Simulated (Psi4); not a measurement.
**One shape, several levels: quartet NH2**

We compute a comparison of 6 runs (UHF/3-21G, U-wB97X/def2-TZVPPD, UDSD-PBEP86/def2-TZVPPD, UHSE06/def2-TZVPPD, UMP2/def2-TZVPPD, UMP3/def2-TZVPPD) of quartet NH2. 

The calculation is run with Psi4 1.11.

### Step 1. The structure to begin with

NH2 has 3 atoms, charge 0, and is taken as a quartet. As SMILES of the parent species, `[NH2]`. The coordinates come from a PBE0-D4/def2-TZVP relaxation. That shape belongs to the parent species and isn't relaxed for this state.

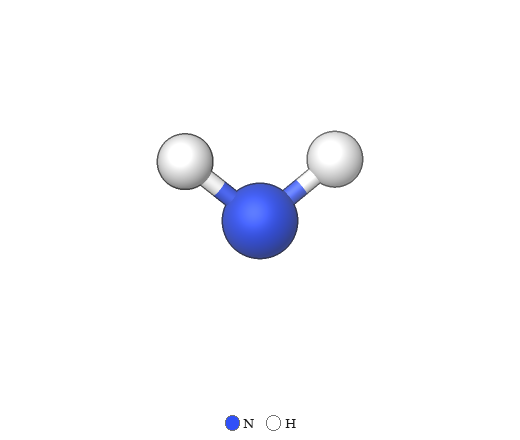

The structure, seen from a chosen angle (nitrogen blue, hydrogen white).

### Step 2. Energy and forces at UHF/3-21G (run 1)

Input file calc.py:

```python
import psi4

psi4.set_memory(2200000000)
psi4.set_num_threads(1)
psi4.core.set_output_file('h2n.out', False)

mol = psi4.geometry("""
0 4
N      0.337090    -0.200010     0.166180
H      0.130750     0.805920     0.159430
H     -0.467840    -0.605900    -0.325600
symmetry c1
no_reorient
no_com
""")

psi4.set_options({
    'reference': 'uhf',
    'puream': True,
    'e_convergence': 1e-09,
    'd_convergence': 1e-08,
    'scf_type': 'pk',
    'maxiter': 100,
})

result = psi4.gradient('hf/3-21G')
print('gradient / Eh bohr^-1')
print(result.np.round(6))
for k, v in sorted(psi4.core.scalar_variables().items()):
    print(f'{k:45s} {v:18.10f}')
```

Command:

```bash
$ python calc.py
```

h2n.out:

```text
[...]
  Running in c1 symmetry.
[...]
  Nuclear repulsion =    7.543471872528530
[...]
  Multiplicity = 4
[...]
  Nalpha       = 6
  Nbeta        = 3
[...]
    Number of basis functions: 13
[...]
   @UHF iter   1:   -54.94064492376337   -3.67186e-01   1.31438e-02 DIIS/ADIIS
[...]
   @UHF iter  13:   -54.95532528705282   -6.46594e-12   8.79959e-09 DIIS
[...]
   @S^2 Observed:                3.752363189E+00
[...]
    Orbital Energies [Eh]
    ---------------------
    Alpha Occupied:
       1A    -15.642720     2A     -1.309451     3A     -0.739287
       4A     -0.734233     5A     -0.644852     6A     -0.088416
    Alpha Virtual:
       7A      0.239696     8A      1.077835     9A      1.172468
      10A      1.174795    11A      1.235160    12A      1.432248
      13A      2.250011
    Beta Occupied:
       1A    -15.561941     2A     -1.016056     3A     -0.645861
[...]
  @UHF Final Energy:   -54.95532528705282
   => Energetics <=
    Nuclear Repulsion Energy =              7.5434718725285297
    One-Electron Energy =                 -88.6147767400206874
    Two-Electron Energy =                  26.1159795804393369
    Total Energy =                        -54.9553252870528226
  UHF NO Occupations:
  HONO-2 :    4  A 1.0000000
  HONO-1 :    5  A 1.0000000
[...]
 Multipole Moments:
 ------------------------------------------------------------------------------------
     Multipole            Electronic (a.u.)      Nuclear  (a.u.)        Total (a.u.)
 ------------------------------------------------------------------------------------
 L = 1.  Multiply by 2.5417464519 to convert [e a0] to [Debye]
 Dipole X            :         -3.4304467            3.8220467            0.3916000
 Dipole Y            :          2.0352261           -2.2677658           -0.2325397
 Dipole Z            :         -1.6911980            1.8842270            0.1930291
 Magnitude           :                                                    0.4946569
[...]
  -Total Gradient:
     Atom            X                  Y                   Z
    ------   -----------------  -----------------  -----------------
       1       -0.038909657710     0.023108538536    -0.019179158451
       2       -0.023492976058    -0.112867986463    -0.025212431520
       3        0.062402633768     0.089759447926     0.044391589971
[...]
```

Standard output:

```text
gradient / Eh bohr^-1
[[-0.03891   0.023109 -0.019179]
 [-0.023493 -0.112868 -0.025212]
 [ 0.062403  0.089759  0.044392]]
CURRENT ENERGY                                    -54.9553252871
CURRENT REFERENCE ENERGY                          -54.9553252871
DD SOLVATION ENERGY                                 0.0000000000
HF KINETIC ENERGY                                  55.4598372091
HF POTENTIAL ENERGY                              -110.4151624962
HF TOTAL ENERGY                                   -54.9553252871
HF VIRIAL RATIO                                     1.9909031121
NUCLEAR REPULSION ENERGY                            7.5434718725
ONE-ELECTRON ENERGY                               -88.6147767400
PCM POLARIZATION ENERGY                             0.0000000000
PE ENERGY                                           0.0000000000
SCF ITERATION ENERGY                              -54.9553252871
SCF ITERATIONS                                     13.0000000000
SCF TOTAL ENERGY                                  -54.9553252871
TWO-ELECTRON ENERGY                                26.1159795804
```

Run time: 6.4 s. Hardware: 1 thread of Intel Xeon at 2.50GHz (Skylake/Cascade Lake), shared host; peak memory 0.18 GiB.

### Step 3. Energy and forces at U-wB97X/def2-TZVPPD (run 2)

Input file run.py:

```python
import numpy as np
from ase.calculators.psi4 import Psi4
from ase import Atoms

atoms = Atoms(['N', 'H', 'H'], positions=[
    [0.337090, -0.200010, 0.166180],
    [0.130750, 0.805920, 0.159430],
    [-0.467840, -0.605900, -0.325600],
])
calc = Psi4(atoms=atoms, method='wb97x', basis='def2-TZVPPD', memory='2200MB', num_threads=1, charge=0, multiplicity=4, label='h2n', reference='uks')
calc.psi4.set_options({'puream': True, 'e_convergence': 1e-09, 'd_convergence': 1e-08, 'scf_type': 'pk', 'dft_radial_points': 99, 'dft_spherical_points': 590, 'maxiter': 100})
atoms.calc = calc

forces = atoms.get_forces()
print(f'energy: {atoms.get_potential_energy():.6f} eV')
print('forces / eV A^-1')
print(np.round(forces, 5))
```

Command:

```bash
$ python run.py
```

h2n.dat:

```text
[...]
  Running in c1 symmetry.
[...]
  Nuclear repulsion =    7.543471872528530
[...]
  Multiplicity = 4
[...]
  Nalpha       = 6
  Nbeta        = 3
[...]
    Number of basis functions: 71
[...]
   @UKS iter   1:   -55.58479043298142   -3.07532e-01   2.38851e-03 DIIS/ADIIS
[...]
   @UKS iter  12:   -55.60024727911909   -1.41611e-11   5.19427e-09 DIIS
[...]
   @S^2 Observed:                3.754662576E+00
[...]
    Orbital Energies [Eh]
    ---------------------
    Alpha Occupied:
       1A    -14.625144     2A     -1.158631     3A     -0.737695
       4A     -0.687221     5A     -0.603492     6A     -0.155314
    Alpha Virtual:
       7A      0.084996     8A      0.115558     9A      0.150725
      10A      0.185787    11A      0.193599    12A      0.226207
      13A      0.268305    14A      0.303343    15A      0.309285
      16A      0.322391    17A      0.382684    18A      0.458178
      19A      0.464993    20A      0.552803    21A      0.575160
      22A      0.591531    23A      0.641902    24A      0.697675
      25A      0.807276    26A      0.914664    27A      0.971399
[...]
  @UKS Final Energy:   -55.60024727911909
   => Energetics <=
    Nuclear Repulsion Energy =              7.5434718725285297
    One-Electron Energy =                 -88.5926439796094485
    Two-Electron Energy =                  30.6031086930885046
    DFT Exchange-Correlation Energy =      -5.1541838651266660
    Empirical Dispersion Energy =           0.0000000000000000
    VV10 Nonlocal Energy =                  0.0000000000000000
    Total Energy =                        -55.6002472791190883
[...]
 Multipole Moments:
 ------------------------------------------------------------------------------------
     Multipole            Electronic (a.u.)      Nuclear  (a.u.)        Total (a.u.)
 ------------------------------------------------------------------------------------
 L = 1.  Multiply by 2.5417464519 to convert [e a0] to [Debye]
 Dipole X            :          1.3961983           -0.8289275            0.5672708
 Dipole Y            :         -0.8284655            0.4918466           -0.3366189
 Dipole Z            :          0.6882868           -0.4086399            0.2796469
 Magnitude           :                                                    0.7164571
[...]
  -Total Gradient:
     Atom            X                  Y                   Z
    ------   -----------------  -----------------  -----------------
       1        0.003742546129    -0.002221560625     0.001844880796
       2       -0.027579879255    -0.059527899541    -0.021754123053
       3        0.023839869662     0.061747957670     0.019910492980
[...]
```

The script printed:

```text
energy: -1512.959792 eV
forces / eV A^-1
[[-0.19245  0.11424 -0.09487]
 [ 1.41821  3.06105  1.11864]
 [-1.2259  -3.17521 -1.02384]]
```

Wall time 35 s (1 thread of Intel Xeon at 2.50GHz (Skylake/Cascade Lake), shared host); peak memory 0.65 GiB.

Runs 3 to 5 aren't shown in full; the table further down has their settings and results.

### Step 4. The energy at UMP3/def2-TZVPPD (run 6)

Input file input.inp:

```
memory 2200 mb

molecule system {
  0 4
  N      0.63700778    -0.37796412     0.31403469
  H      0.24708169     1.52296808     0.30127904
  H     -0.88408947    -1.14498506    -0.61529483
  units bohr
  symmetry c1
  no_reorient
  no_com
}

set {
  reference uhf
  puream true
  e_convergence 1e-09
  d_convergence 1e-08
  scf_type pk
  num_frozen_docc 1
  maxiter 100
  mp_type conv
}

energy('mp3/def2-TZVPPD')
```

Command:

```bash
$ psi4 input.inp input.out -n 1
```

input.out:

```text
[...]
  Running in c1 symmetry.
[...]
  Nuclear repulsion =    7.543471866975350
[...]
  Multiplicity = 4
[...]
  Nalpha       = 6
  Nbeta        = 3
[...]
    Number of basis functions: 71
[...]
   @UHF iter   1:   -55.31625507733368   -4.71809e-01   3.28141e-03 DIIS/ADIIS
[...]
   @UHF iter  12:   -55.35391678075698   -3.24718e-12   5.57797e-09 DIIS
[...]
   @S^2 Observed:                3.759823866E+00
[...]
    Orbital Energies [Eh]
    ---------------------
    Alpha Occupied:
       1A    -15.816882     2A     -1.385428     3A     -0.817990
       4A     -0.807703     5A     -0.725803     6A     -0.152823
    Alpha Virtual:
       7A      0.097596     8A      0.115852     9A      0.150220
      10A      0.199035    11A      0.202568    12A      0.232156
      13A      0.275847    14A      0.316334    15A      0.328549
      16A      0.341956    17A      0.397328    18A      0.477231
      19A      0.479575    20A      0.585019    21A      0.605845
      22A      0.649973    23A      0.691094    24A      0.750721
      25A      0.849385    26A      0.981630    27A      1.037083
[...]
  @UHF Final Energy:   -55.35391678075698
   => Energetics <=
    Nuclear Repulsion Energy =              7.5434718669753504
    One-Electron Energy =                 -88.4796386140986328
    Two-Electron Energy =                  25.5822499663662981
    Total Energy =                        -55.3539167807569825
  UHF NO Occupations:
  HONO-2 :    4  A 1.0000000
  HONO-1 :    5  A 1.0000000
[...]
 Multipole Moments:
 ------------------------------------------------------------------------------------
     Multipole            Electronic (a.u.)      Nuclear  (a.u.)        Total (a.u.)
 ------------------------------------------------------------------------------------
 L = 1.  Multiply by 2.5417464519 to convert [e a0] to [Debye]
 Dipole X            :         -3.2831797            3.8220467            0.5388670
 Dipole Y            :          1.9479979           -2.2677658           -0.3197680
 Dipole Z            :         -1.6185827            1.8842270            0.2656443
 Magnitude           :                                                    0.6805851
[...]
	SCS-MP2 Total Energy (a.u.)        :   -55.49572447908525
	SOS-MP2 Total Energy (a.u.)        :   -55.49385667676811
[...]
	SOS-PI-MP2 Total Energy (a.u.)     :   -55.50462128415358
[...]
	MP2 Total Energy (a.u.)            :   -55.49946008371952
[...]
	SCS-MP3 Total Energy (a.u.)        :   -55.49995857175210
[...]
	MP3 Total Energy (a.u.)            :   -55.51639645438691
[...]
```

It took 17 s on 1 thread of Intel Xeon at 2.50GHz (Skylake/Cascade Lake), shared host; peak memory 0.53 GiB.

### Step 5. The series

```
run                                                      level         integration grid      task  energy (Eh)  HOMO energy (eV)   ⟨S²⟩  wall time
  1                                                  UHF/3-21G                        –  gradient   -54.955325             -2.41  3.752      6.4 s
  2                                        U-wB97X/def2-TZVPPD  99 radial × 590 angular  gradient   -55.600247             -4.23  3.755       35 s
  3  UDSD-PBEP86/def2-TZVPPD (density fitting for correlation)  99 radial × 590 angular    energy   -55.534927             -3.75  3.756       17 s
  4                                         UHSE06/def2-TZVPPD  99 radial × 590 angular  gradient   -55.573912             -2.45  3.753       46 s
  5                                           UMP2/def2-TZVPPD                        –    energy   -55.499460             -4.16  3.760       11 s
  6                                           UMP3/def2-TZVPPD                        –    energy   -55.516396             -4.16  3.760       17 s
```

### Step 6. What came out

| quantity | value |
| --- | --- |
| run 6: total energy | -55.51640 Eh |
| run 6: HOMO energy (Hartree–Fock orbitals) (highest over α and β) | -4.16 eV |
| run 6: LUMO energy (Hartree–Fock orbitals) (lowest over α and β) | -2.08 eV |
| run 6: correlation energy (1 core orbital frozen) | -162.5 mEh |
| run 6: ⟨S²⟩ of the reference determinant | 3.760 |

**Reading.** Over runs 1, 2, 4 the dipole moment (its size) runs from 1.26 D (UHF/3-21G) to 1.82 D (U-wB97X/def2-TZVPPD). The two ends differ in method and basis. Totals of different functionals can't be ranked against each other. All runs together took 2.2 min, the longest 46 s.
